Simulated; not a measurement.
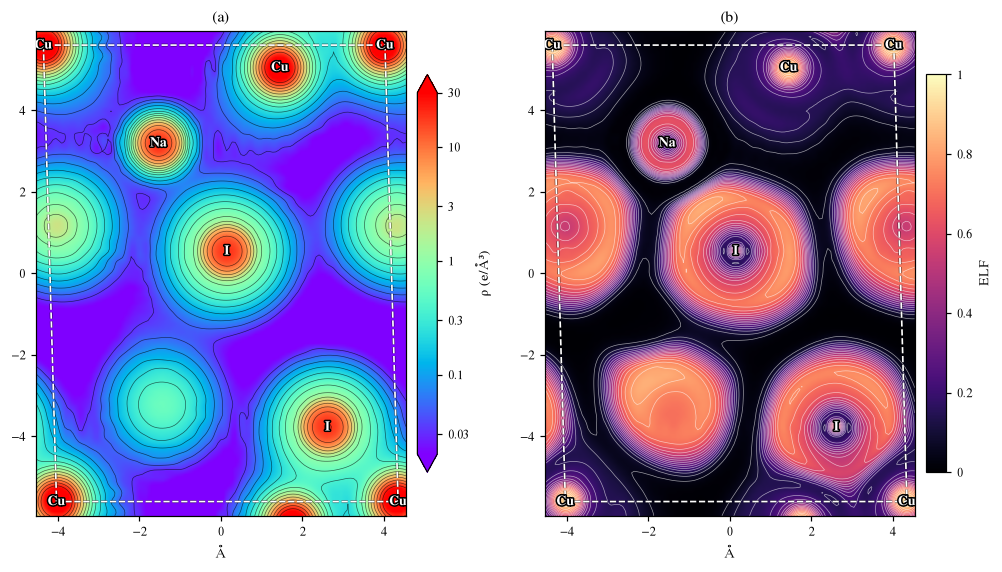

Figure. NaCuI2. (a) valence pseudo-density; (b) ELF on the (101) plane of the conventional cell.

Space group P1; a cell that goes back to a database of computed crystals (as listed there, or changed since), not necessarily the ambient phase; started from the CaCeN2-123 prototype, which need not be the ambient phase; changed on purpose from its base cell (shaken); computed without spin polarisation.

These are results of an electronic-structure code, DFT, PBEsol, plane waves, PAW, not measurements.

```
CELL_PARAMETERS angstrom
-0.03971 -0.27670 -7.24533
-0.14413 8.37322 0.38007
8.45494 -0.13936 0.06433
ATOMIC_POSITIONS crystal
Na 0.17255 0.97678 0.95132
Cu 0.39390 0.21203 0.27682
I 0.56278 0.01307 0.11792
I 0.05847 0.25176 0.23996
Na 0.92460 0.47693 0.97906
Cu 0.33550 0.90171 0.31885
I 0.48929 0.52005 0.98677
I 0.02661 0.76249 0.23127
Na 0.82928 0.00572 0.46199
Cu 0.39258 0.37657 0.73053
I 0.43953 0.88197 0.60399
I 0.06931 0.24033 0.72525
Na 0.16860 0.53977 0.48349
Cu 0.58526 0.63473 0.71494
I 0.58423 0.38439 0.48420
I 0.93180 0.73168 0.72051
```

Q: What does the map show?

A: Atoms in the plane: Cu, I and Na. Atoms just off the plane (I, 0.7 Å away) can leave unmarked features too. Cu–I (2.51 Å): the density is about 0.48 e/Å³ at the midpoint; the ELF is about 0.50 at the midpoint. Na–I (3.14 Å): ρ is about 0.15 e/Å³ halfway, with its minimum of 0.07 e/Å³ about 1.2 Å from Na; the ELF peaks at about 0.85 in the valence shell of I, 1.3 Å from its nucleus, and falls to about 0 next to Na (an ionic contact with no shared pair). The density dies away to nearly zero in the voids. The features right at Cu and Na lie inside the PAW spheres, where the map follows smoothed inner orbitals and isn't to be read closely.

Run time: the PBEsol relaxation behind this (16 atoms in its input) needed 7.9 min of wall time on one NVIDIA H100 GPU, with 2 threads of AMD EPYC 7R13 (Zen 3). The host was shared, so the time is rough. The program was a development build.
